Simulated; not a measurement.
**C2H3OSi (charge −1): density, localisation and related maps**

Input file:

```
crystal:
  periodic: [false, false, false]
  atoms:
    - { symbol: O, position_ang: [-1.55162, 0.05467, -1.37618] }
    - { symbol: C, position_ang: [-0.98727, 0.51234, -0.35649] }
    - { symbol: C, position_ang: [0.17009, 0.08843, 0.25109] }
    - { symbol: Si, position_ang: [1.10207, -1.32414, -0.41902] }
    - { symbol: H, position_ang: [-1.49166, 1.40273, 0.14701] }
    - { symbol: H, position_ang: [0.4792, 0.64601, 1.14257] }
    - { symbol: H, position_ang: [2.27919, -1.38004, 0.61101] }
total_charge: -1
basis:
  gaussian: { orbitals: def2-SVP }
hamiltonian:
  xc: pbe
relax:
  f_tol: 0.02
  max_steps: 50
output:
  orbitals: {}
```

Launched as:

```sh
dft run input.yaml --threads 1 --pin off --max-ram 2048MiB --backend cpu --events-out ev --progress --plain --runs-dir out
```

The fields are those of the relaxed geometry.

The highest occupied orbital lies above zero, a sign that basis and functional describe the outermost electron poorly.

Method: RKS PBE/def2-SVP.

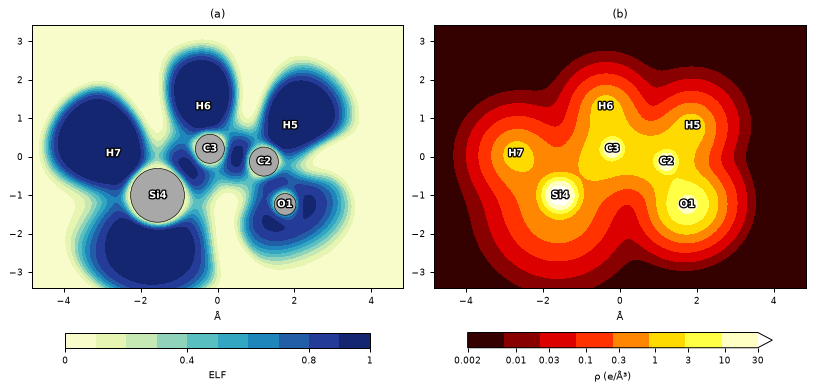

Figure 1. (a) electron localisation function; (b) total electron density on the molecular plane. Grey discs cover the atomic cores in the ELF map.

Q: Describe what can be read from this map.

A:
- The plane passes through O, C, Si and H nuclei.
- C–O (1.24 Å): ρ is about 3.1 e/Å³ halfway; the ELF peaks at about 0.85 between the atoms (a shared but strongly polarised pair).
- C–C (1.44 Å): the density is about 1.9 e/Å³ at the midpoint; the ELF peaks at about 0.95 between the atoms, as expected for a covalent bond.
- C–Si (1.82 Å): the density is about 0.97 e/Å³ at the midpoint; the ELF peaks at about 0.95 between the atoms; localised, covalent bonding.
- C–H (1.11 Å): ρ is about 1.8 e/Å³ halfway; the ELF climbs to about 1 towards the hydrogen, as it does in any bond to H; a covalent bond by its length.
- Si–H (1.58 Å): the density is about 0.63 e/Å³ at the midpoint; the ELF climbs to about 1 towards the hydrogen.
- The ELF also peaks beside Si4 and O1, away from the bonds: lone-pair regions.

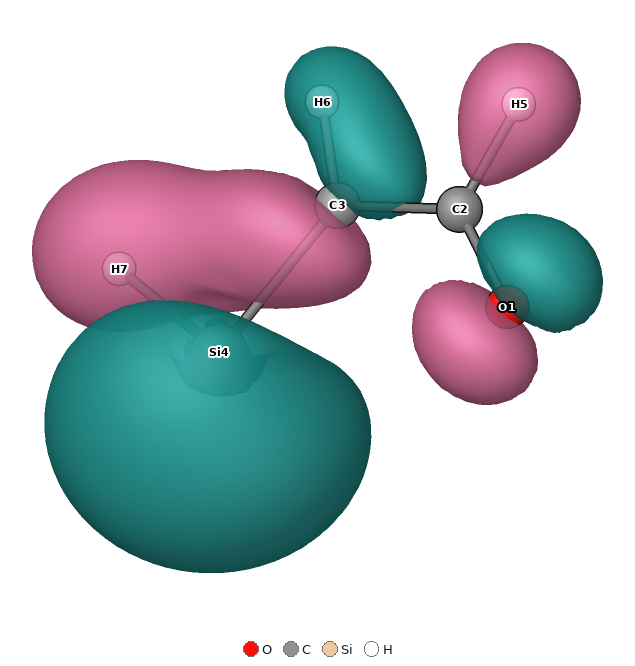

Figure 2. The HOMO at ±0.1 Å⁻³ᐟ² (teal and pink are the two phases), seen at a tilt.

Q: Where does this orbital lie, and at what energy?

A: It lies mainly on Si4 (about 65 %), C3 (about 10 %), H7 (about 10 %) and O1 (about 10 %); it is symmetric in the molecular plane (an in-plane orbital: σ, lone-pair or in-plane π type). Its energy is 0.30 eV.

The PBE/def2-SVP relaxation behind this (7 atoms in its input) needed 12 s of wall time on one thread of Arm Neoverse V2, with a peak memory of 0.13 GiB. The host was shared, and the program was a development build.
